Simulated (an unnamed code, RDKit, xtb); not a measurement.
# C6H8S2: ranking a sample of isomers, part 2 of 2

A sample of isomers of C6H8S2 is drawn. Aim: find which of them has the lowest free energy at 298.15 K, then its properties. The sample is small against all isomers, and the most stable one of this formula need not be in it.

xtb, the unnamed code and PySCF; isolated molecules. Earlier steps stand in the parts before.

**10. c566a at MP2/def2-TZVPP**

input.yaml reads:

```yaml
crystal:
  periodic: [false, false, false]
  atoms:
    - {symbol: C, position_ang: [-2.477082, -1.587132, -2.127610]}
    - {symbol: C, position_ang: [-1.319431, -1.420938, -1.192575]}
    - {symbol: C, position_ang: [-0.822272, -0.259207, -0.654542]}
    - {symbol: C, position_ang: [0.300279, -0.439723, 0.219656]}
    - {symbol: C, position_ang: [0.996798, 0.691830, 0.915161]}
    - {symbol: C, position_ang: [0.640732, -1.773491, 0.335808]}
    - {symbol: S, position_ang: [1.996214, -2.476858, 1.226363]}
    - {symbol: S, position_ang: [-0.401358, -2.790543, -0.636886]}
    - {symbol: H, position_ang: [-2.911621, -0.605050, -2.364986]}
    - {symbol: H, position_ang: [-2.172798, -2.062262, -3.074776]}
    - {symbol: H, position_ang: [-3.271263, -2.212860, -1.687774]}
    - {symbol: H, position_ang: [-1.251885, 0.720388, -0.876017]}
    - {symbol: H, position_ang: [1.408282, 1.409984, 0.186591]}
    - {symbol: H, position_ang: [1.821487, 0.320926, 1.538496]}
    - {symbol: H, position_ang: [0.296002, 1.249235, 1.558807]}
    - {symbol: H, position_ang: [1.323812, -2.827582, 2.353042]}
basis:
  gaussian:
    orbitals: def2-TZVPP
total_charge: 0
correlation:
  method: mp2
  frozen_orbitals: {H: 0, S: 5, C: 1}
magnetization:
  spin_polarized: false
  initial_magnetization: 0
```

On the command line:

```console
$ dft run input.yaml --threads 4 --pin off --max-ram 7830MiB --events-out events.jsonl --progress --plain --runs-dir runs
```

The log of the run:

```text
Warning: RAYON_NUM_THREADS=4 ignored (pool sized by the plan → 4); use --threads N
Functional definition: HF
  name "HF"
  exchange = exact_x
  correlation = 0
2257 factors; integrals over basis functions are off by at most 9.4e-4 eV
mean field evaluation 1: about -27940.4356 eV, gradient 4.3e1 eV
mean field evaluation 2: about -27940.9599 eV, gradient 4.3e1 eV
mean field evaluation 4: about -27946.4612 eV, gradient 7.0e0 eV
mean field evaluation 8: about -27946.6524 eV, gradient 5.8e-1 eV
mean field evaluation 16: about -27946.6555 eV, gradient 9.0e-6 eV
mean field -27946.65552688 eV, -1027.0206476893 hartree, gradient 9.0e-6 eV, S^2 0.000000; 0 other end points of the search recorded, 0 dependent functions left out; unrestricted orbitals would lower it
16 core orbitals not correlated: weight in the atoms' cores, before any rotation towards them, 1.000 or more for the frozen orbitals, at most 0.000 for the correlated occupied ones
reference -27946.65552688 eV, -1027.0206476893 hartree; 22, 22 occupied and 344, 344 virtual orbitals, 2257 factors
second order -36.42211332 eV of doubles, -0.00000000 eV of singles
Total energy: -27983.07764020 eV, -1028.3591356661 hartree
```

It took 14 s on 4 threads of Arm Neoverse V1, shared host; peak memory 1.5 GiB.

**11. c250b at CCSD(T)/def2-SVP**

input.yaml reads:

```yaml
crystal:
  periodic: [false, false, false]
  atoms:
    - {symbol: C, position_ang: [-1.488121, 0.087071, -1.257234]}
    - {symbol: C, position_ang: [-0.701276, 0.594946, -0.047710]}
    - {symbol: C, position_ang: [0.433506, -0.319893, 0.333743]}
    - {symbol: C, position_ang: [1.536261, -0.645650, -0.527033]}
    - {symbol: C, position_ang: [2.423270, -1.516119, 0.049736]}
    - {symbol: C, position_ang: [0.528787, -0.959691, 1.547381]}
    - {symbol: S, position_ang: [0.024082, 2.279805, -0.355489]}
    - {symbol: S, position_ang: [1.938017, -1.957194, 1.652737]}
    - {symbol: H, position_ang: [-0.844295, 0.018677, -2.146626]}
    - {symbol: H, position_ang: [-1.897735, -0.914220, -1.046381]}
    - {symbol: H, position_ang: [-2.327096, 0.759605, -1.495105]}
    - {symbol: H, position_ang: [-1.375974, 0.685486, 0.816256]}
    - {symbol: H, position_ang: [-1.131094, 2.866958, -0.749725]}
    - {symbol: H, position_ang: [1.662738, -0.231486, -1.527890]}
    - {symbol: H, position_ang: [3.340088, -1.921540, -0.375290]}
    - {symbol: H, position_ang: [-0.160697, -0.891359, 2.387658]}
basis:
  gaussian:
    orbitals: def2-SVP
correlation:
  method: ccsd_t
  frozen_orbitals: {H: 0, S: 5, C: 1}
```

On the command line:

```console
$ dft run input.yaml --threads 4 --pin off --max-ram 7830MiB --events-out events.jsonl --progress --plain --runs-dir runs
```

The log of the run, cut to the lines that bear on the results:

```text
Warning: RAYON_NUM_THREADS=4 ignored (pool sized by the plan → 4); use --threads N
Functional definition: HF
  name "HF"
[...]
1614 factors; integrals over basis functions are off by at most 1.5e-3 eV
[...]
mean field -27932.00630195 eV, -1026.4822986029 hartree, gradient 1.9e-6 eV, S^2 0.000000; 0 other end points of the search recorded, 0 dependent functions left out; unrestricted orbitals would lower it
16 core orbitals not correlated: weight in the atoms' cores, before any rotation towards them, 1.000 or more for the frozen orbitals, at most 0.000 for the correlated occupied ones
reference -27932.00630195 eV, -1026.4822986029 hartree; 22, 22 occupied and 122, 122 virtual orbitals, 1614 factors
second order -29.35437240 eV of doubles, -0.00000000 eV of singles
cycle   1  -30.12895658 eV  change   -7.7e-1 eV  update   1.3e-1
[...]
cycle   9  -31.17085330 eV  change    1.5e-5 eV  update   5.3e-5
perturbative correction -1.27435212 eV, -0.0468315767 hartree
Total energy: -27964.45150737 eV, -1027.6746379099 hartree
```

Run time: 45 s. Hardware: 4 threads of Arm Neoverse V1, shared host; peak memory 1.6 GiB.

For c566a, c250b, c993a the log finds that unrestricted Hartree-Fock orbitals lie lower, a sign to watch the closed-shell reference there.

**12. The ranking**

Energies in kcal/mol from c566a; G adds the thermal terms to the CCSD(T)/def2-SVP + MP2/def2-TZVPP - MP2/def2-SVP energy. The columns left of the relaxed level are at the tight-binding geometries.

```
label            SMILES     spin  GFN2-xTB  HF/STO-3G  r2SCAN-D4/def2-SVP  B3LYP-D3(BJ)/def2-SVP  HF/def2-SVP  MP2/def2-SVP  CCSD(T)/def2-SVP + MP2/def2-TZVPP - MP2/def2-SVP     G  share at equilibrium     T1
c566a    Cc1cc(C)c(S)s1  singlet       0.0        0.0                 0.0                    0.0          0.0           0.0                                               0.0   0.0                99.9 %  0.012
c250b  C[C@H](S)c1ccsc1  singlet       4.6       10.5                 3.4                    5.5          4.7           4.8                                               3.1   4.4                 0.1 %  0.011
c993a    C=C1CCC(=S)CS1  singlet      19.5       29.3                19.7                   19.5         17.7          22.5                                              19.7  23.6               < 0.1 %  0.014
```

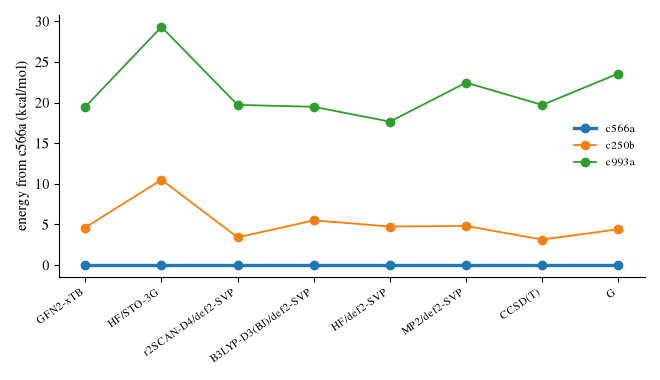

The finalists at each level, measured from c566a.

Lowest found: c566a, `Cc1cc(C)c(S)s1`, a singlet. Bond lengths: C1–C2 1.497 Å, C2–C3 1.373 Å, C3–C4 1.434 Å, C4–C5 1.500 Å, C4–C6 1.381 Å, C6–S7 1.768 Å, C2–S8 1.740 Å, C6–S8 1.751 Å, C1–H9 1.100 Å, C1–H10 1.102 Å, C1–H11 1.103 Å, C3–H12 1.092 Å, C5–H13 1.103 Å, C5–H14 1.098 Å, C5–H15 1.103 Å, S7–H16 1.358 Å. Some angles: C1–C2–C3 128.2°, C1–C2–S8 121.3°, C3–C2–S8 110.5°, C2–C3–C4 114.6°, C3–C4–C5 123.4°, C3–C4–C6 111.4°, C5–C4–C6 125.1°, C4–C6–S7 128.0°, C4–C6–S8 111.6°, S7–C6–S8 120.3°.

```xyz
16

C    -2.4771   -1.5871   -2.1276
C    -1.3194   -1.4209   -1.1926
C    -0.8223   -0.2592   -0.6545
C     0.3003   -0.4397    0.2197
C     0.9968    0.6918    0.9152
C     0.6407   -1.7735    0.3358
S     1.9962   -2.4769    1.2264
S    -0.4014   -2.7905   -0.6369
H    -2.9116   -0.6050   -2.3650
H    -2.1728   -2.0623   -3.0748
H    -3.2713   -2.2129   -1.6878
H    -1.2519    0.7204   -0.8760
H     1.4083    1.4100    0.1866
H     1.8215    0.3209    1.5385
H     0.2960    1.2492    1.5588
H     1.3238   -2.8276    2.3530
```

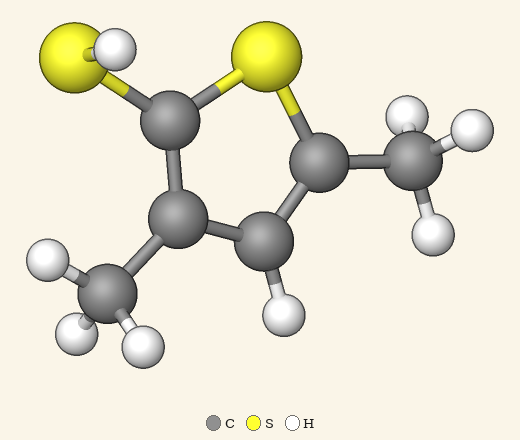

The lowest structure found, seen from a chosen angle (carbon grey, sulfur yellow, hydrogen white).

**13. What came out**

The summary covers parts 1 to 2.

```
                                 quantity                                                                    value
                   lowest structure found                                                  Cc1cc(C)c(S)s1, singlet
                            next finalist                      C[C@H](S)c1ccsc1, singlet, 4.4 kcal/mol higher in G
share at equilibrium, among the finalists                                                                   99.9 %
                                   funnel  33 starts, 30 minima at GFN2-xTB, 6 screening runs, 3 relaxed, 3 ranked
```

What this shows: The lowest structure found is `Cc1cc(C)c(S)s1`. The margin of 4.4 kcal/mol over the next finalist is beyond the usual error of the last level; it says nothing of structures that weren't ranked. GFN2-xTB, HF/STO-3G, r2SCAN-D4/def2-SVP, B3LYP-D3(BJ)/def2-SVP, HF/def2-SVP and MP2/def2-SVP already put its bonding pattern lowest among the structures in one piece. The search is not exhaustive (a finite list of starts, one conformer a finalist), so a lower isomer can't be ruled out. Only 14 drawn patterns were tried, so whole families of isomers are missing, and the result ranks this sample alone. The lowest isomer need not be the one that is made and kept in a bottle, which depends on barriers.
